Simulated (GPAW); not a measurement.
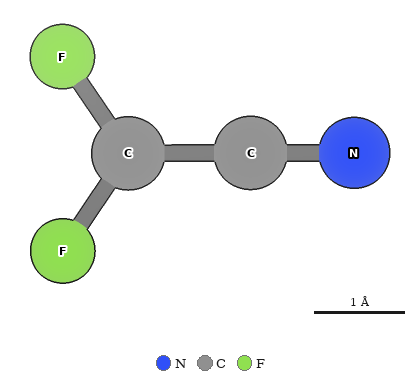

The structure as given in the input (ball-and-stick view, seen on its broad side). Bond lengths as drawn: C–C 1.37 Å, C–F 1.32 Å and C–N 1.16 Å.

Property calculation, with input and output: C2F2N

The run: property calculation of C2F2N, multiplicity 2, SMILES N#C[C](F)F. Method and program: C09-vdW/plane waves, UKS, scalar-relativistic datasets (GPAW 26.7.0).

The geometry comes from this level: GFN2-xTB.

### Input file (calc.py)
```python
import numpy as np
from ase import Atoms
from ase.units import Debye
from gpaw import GPAW, PW

atoms = Atoms(["N", "C", "C", "F", "F"],
    positions=[[  0.896410,  -0.882410,   1.606550],
               [  0.387400,  -0.383440,   0.692790],
               [ -0.211830,   0.208470,  -0.382750],
               [ -1.108750,  -0.386750,  -1.144440],
               [  0.036780,   1.444120,  -0.772140]])
atoms.center(vacuum=4.0)
atoms.set_initial_magnetic_moments([1.0, 0.0, 0.0, 0.0, 0.0])

dft = GPAW(mode={"name": "pw", "ecut": 600},
           xc={"name": "C09-vdW", "backend": "libvdwxc"},
           occupations={"name": "fermi-dirac", "width": 0.0, "fixmagmom": True},
           maxiter=100,
           symmetry="off",
           txt="-")
atoms.calc = dft

energy = atoms.get_potential_energy()
print(f"Energy                  {energy:.5f} eV")
dipole = atoms.get_dipole_moment() / Debye
print(f"Dipole                  {np.linalg.norm(dipole):.3f} D")
```

Launched with:
```bash
python calc.py > calc.log
```

### Output
```
__  _  _
 | _ |_)|_||  |
 |__||  | ||/\| - 26.7.0

units:  Angstrom and eV
cores:  1
OpenMP: False

Versions:
  Python: 3.12.14
  ASE:    3.29.0
  Numpy:  2.5.5
  Scipy:  1.18.1
  Libxc:  7.0.0

        _gpaw.cpython-312-x86_64-linux-gnu.so

Input parameters:
  mode=PW(ecut=600),
  maxiter=100,
  occupations=Occupations(name='fermi-dirac', width=0.0, fixmagmom=True),
  symmetry=Symmetry(point_group=False, time_reversal=False),
  xc=XC(name='C09-vdW', backend='libvdwxc')

Diagonalizing LCAO Hamiltonian
Converting LCAO to pw mode
       .------------------------.
      /|                        |
     / |                        |
    /  |                        |
   /   |                        |
  /    |                        |
 *     |                        |
 |     |                        |
 |     |                        |
 |     |         CN             |
 |     |        C F             |
 |     |                        |
 |     |      F                 |
 |     .------------------------.
 |    /                        /
 |   /                        /
 |  /                        /
 | /                        /
 |/                        /
 *------------------------*

Atoms  # Å, Bohr magnetons
|   | symbol |        x |        y |        z |    initial magnetic moments |
|---|--------|----------|----------|----------|-----------------------------|
| 0 |      N | 6.005160 | 4.000000 | 6.750990 | ( 0.0000,  0.0000,  1.0000) |
| 1 |      C | 5.496150 | 4.498970 | 5.837230 | ( 0.0000,  0.0000,  0.0000) |
| 2 |      C | 4.896920 | 5.090880 | 4.761690 | ( 0.0000,  0.0000,  0.0000) |
| 3 |      F | 4.000000 | 4.495660 | 4.000000 | ( 0.0000,  0.0000,  0.0000) |
| 4 |      F | 5.145530 | 6.326530 | 4.372300 | ( 0.0000,  0.0000,  0.0000) |

Unit cell  # Å
| periodic |         x |         y |         z |   lengths |    angles |
|----------|-----------|-----------|-----------|-----------|-----------|
|       no | 10.005160 |  0.000000 |  0.000000 | 10.005160 | 90.000000 |
|       no |  0.000000 | 10.326530 |  0.000000 | 10.326530 | 90.000000 |
|       no |  0.000000 |  0.000000 | 10.750990 | 10.750990 | 90.000000 |

Number of symmetries: 1
Symmetry operations  # r_c * U_cc + t_c -> r_c
|   | kind |            matrix            |
|---|------|------------------------------|
| 0 |  E   |  1, 0, 0,  0, 1, 0,  0, 0, 1 |

BZ-sampling:
  Number of BZ points: 1
  Number of IBZ points: 1

  Monkhorst-Pack size: [1, 1, 1]
  Monkhorst-Pack shift: [0, 0, 0]

K-points  # in reciprocal-cell coordinates
|   |                                coordinates |     weight |
|---|--------------------------------------------|------------|
| 0 | (  0.00000000,   0.00000000,   0.00000000) | 1.00000000 |

Plane wave coefficients: 18565
Cutoff: 600.0 eV

Spin-components: 2 (collinear spins)
Bands:           20
Projectors:      25
Spin-degeneracy: 1
Datatype:        float64

  Storage: CPU
  Wave functions: 11_881_600 bytes (11_881_600 per core)
  Projectors: 8_614_160 bytes (8_614_160 per core)

Parallelization:
  kpt:    1
  domain: 1
  band:   1

Density:
  Valence electrons: 27.0
  Components: 2
  Grid points: [60 60 63]
  Charge: 0.0  # |e|

Potential:
  Grid points: [60 60 63]

species:
  N:
    name:    Nitrogen
    Z:       7.0
    valence: 5
    core:    2
    charge:  0.0  # [|e|]
    file:    N.PBE.gz
    compensation charges:
      type: gauss
      rc: 0.18  # [Å]
      lmax: 2
    cutoffs:
      filter: 1.11  # [Å]
      core: 0.96  # [Å]
    projectors
    | kind |    occ | energy [eV] | rcut [Å] |
    |------|--------|-------------|----------|
    |   2s |  2.000 |     -18.583 |    0.603 |
    |   2p |  3.000 |      -7.089 |    0.529 |
    |    s |        |       8.629 |    0.603 |
    |    p |        |      20.123 |    0.529 |
    |    d |        |       0.000 |    0.577 |

    Using partial waves for N as LCAO basis

  C:
    name:    Carbon
    Z:       6.0
    valence: 4
    core:    2
    charge:  0.0  # [|e|]
    file:    C.PBE.gz
    compensation charges:
      type: gauss
      rc: 0.20  # [Å]
      lmax: 2
    cutoffs:
      filter: 1.14  # [Å]
      core: 1.14  # [Å]
    projectors
    | kind |    occ | energy [eV] | rcut [Å] |
    |------|--------|-------------|----------|
    |   2s |  2.000 |     -13.751 |    0.635 |
    |   2p |  2.000 |      -5.284 |    0.635 |
    |    s |        |      13.461 |    0.635 |
    |    p |        |      21.927 |    0.635 |
    |    d |        |       0.000 |    0.635 |

    Using partial waves for C as LCAO basis

  F:
    name:    Fluorine
    Z:       9.0
    valence: 7
    core:    2
    charge:  0.0  # [|e|]
    file:    F.PBE.gz
    compensation charges:
      type: gauss
      rc: 0.20  # [Å]
      lmax: 2
    cutoffs:
      filter: 1.14  # [Å]
      core: 0.74  # [Å]
    projectors
    | kind |    occ | energy [eV] | rcut [Å] |
    |------|--------|-------------|----------|
    |   2s |  2.000 |     -29.898 |    0.635 |
    |   2p |  5.000 |     -11.110 |    0.635 |
    |    s |        |      -2.687 |    0.635 |
    |    p |        |      16.102 |    0.635 |
    |    d |        |       0.000 |    0.635 |

    Using partial waves for F as LCAO basis

Reference energy: -8965.139306  # eV

eigensolver:
  PPCG
  Converge bands: occupied
  niter=2

density mixing:
  MSR1-Mixer
  Pratt-step length: 0.05
  Maximum mixing coefficient: 0.75
  Old densities: 10
  SVD Regularization: 0.005
  Good broyden scale: 1.0
  Trust region scale: 1.0
  Backstep threshold: 4.0
  History deletion threshold: 6.0
  Fourier metric: weight=20.0, sigma=0.015

occupation numbers:
  Fixed magnetic moment: 1.000
  # Zero width

poisson solver:
  ecut: 4800.0  # eV

xc functional:
  name: vdW-C09 with libvdwxc
  Mode: serial
  Semilocal: GGA_X_C09X+LDA_C_PW with 2 nearest neighbor stencil
  Corresponding non-local functional: vdW-DF
  Local blocksize: 120 x 120 x 126
  PAW datasets: PBE

Initialization done in: 5.754 s

convergence criteria:
- Maximum [total energy] change in last 3 cyles: 0.0005 eV / valence electron
- Maximum integral of absolute [dens]ity change: 0.0001 electrons / valence electron
- Maximum integral of absolute [eigenst]ate change: 4e-08 eV^2 / valence electron
maximum number of iterations: 100

SCF iterations
|iter     |     time |      energy | eigst |  dens |  magmom |
|---------|----------|-------------|-------|-------|---------|
|iter:   1| 00:00:07 |  -17.405386 | +0.41 |       |  +0.9996|
|iter:   2| 00:00:11 |  -16.916822 | -1.49 | -0.78 |  +0.9996|
|iter:   3| 00:00:16 |  -15.405645 | -0.78 | -0.82 |  +0.9999|
|iter:   4| 00:00:20 |  -15.396658 | -1.46 | -1.23 |  +0.9999|
|iter:   5| 00:00:25 |  -15.379255 | -2.15 | -1.59 |  +1.0000|
|iter:   6| 00:00:30 |  -15.385041 | -2.98 | -1.82 |  +1.0000|
|iter:   7| 00:00:34 |  -15.386036c| -3.83 | -2.36 |  +1.0000|
|iter:   8| 00:00:39 |  -15.386652c| -4.43 | -2.62 |  +1.0000|
|iter:   9| 00:00:44 |  -15.386742c| -4.99 | -3.05 |  +1.0000|
|iter:  10| 00:00:48 |  -15.386762c| -5.51 | -3.39 |  +1.0000|
|iter:  11| 00:00:53 |  -15.386765c| -6.34 | -3.80 |  +1.0000|
|iter:  12| 00:00:58 |  -15.386766c| -7.24 | -4.26c|  +1.0000|
|iter:  13| 00:01:02 |  -15.386766c| -7.63c| -4.70c|  +1.0000|

Converged in 13 steps
SCF loop duration: 56.482 s (4.345 s/step)
Energy contributions relative to reference atoms: (reference = -8965.139306)

Energy contributions:
  Kinetic:          36.869014
  Coulomb:         -38.061907
  Zero:              0.477314
  External:          0.000000
  Xc:              -14.671187
  Entropy:           0.000000
  Spinorbit:         0.000000
  ----------------------------
  Free energy:     -15.386766
  Extrapolated:    -15.386766

dipole moment: (-0.191614, 0.186699, -0.343376)  # |e|*Ang

Total magnetic moment: (0.000000, 0.000000, 1.000000)

Local magnetic moments
|        x |        y |         z |
|----------|----------|-----------|
| 0.000000 | 0.000000 |  0.131929 |  # N    0
| 0.000000 | 0.000000 | -0.034382 |  # C    1
| 0.000000 | 0.000000 |  0.239669 |  # C    2
| 0.000000 | 0.000000 |  0.062885 |  # F    3
| 0.000000 | 0.000000 |  0.062766 |  # F    4

Fermi levels: -3.010, -4.735
Eigenvalues  # (at kpt = [0.000, 0.000, 0.000])
| band index |      eig [eV] | occ [0-1] |      eig [eV] | occ [0-1] |
|------------|---------------|-----------|---------------|-----------|
|          0 |       -33.200 |     1.000 |       -33.003 |     1.000 |
|        ... |               |           |               |           |
|          6 |       -13.828 |     1.000 |       -13.211 |     1.000 |
|          7 |       -11.700 |     1.000 |       -11.623 |     1.000 |
|          8 |       -11.568 |     1.000 |       -11.267 |     1.000 |
|          9 |       -11.065 |     1.000 |       -10.997 |     1.000 |
|         10 |        -9.570 |     1.000 |        -9.110 |     1.000 |
|         11 |        -9.235 |     1.000 |        -9.055 |     1.000 |
|         12 |        -9.162 |     1.000 |        -8.939 |     1.000 |
|         13 |        -5.405 |     1.000 |        -4.066 |     0.000 |
|         14 |        -1.954 |     0.000 |        -1.776 |     0.000 |
|         15 |        -0.773 |     0.000 |        -0.707 |     0.000 |
|         16 |         0.344 |     0.000 |         0.507 |     0.000 |
|         17 |         0.734 |     0.000 |         0.787 |     0.000 |
|         18 |         0.836 |     0.000 |         0.849 |     0.000 |
|         19 |         0.907 |     0.000 |         0.886 |     0.000 |

Gap: 2.111 eV
Transition (v -> c):
  (s=1, k=0, n=13, [0.00, 0.00, 0.00]) -> (s=0, k=0, n=14, [0.00, 0.00, 0.00])
No difference between direct/indirect transitions
vacuum-level: 0.427  # V
Energy                  -15.38677 eV
Dipole                  2.091 D
```

### Key numbers

```csv
quantity,value
outcome,converged
energy relative to the program's reference atoms,−15.3868 eV
dipole moment,2.09 D
hardware,"1 thread of Intel Xeon (Sapphire Rapids), 64 GiB of memory available, shared host"
wall time,64 s
peak memory,1.3 GiB
```
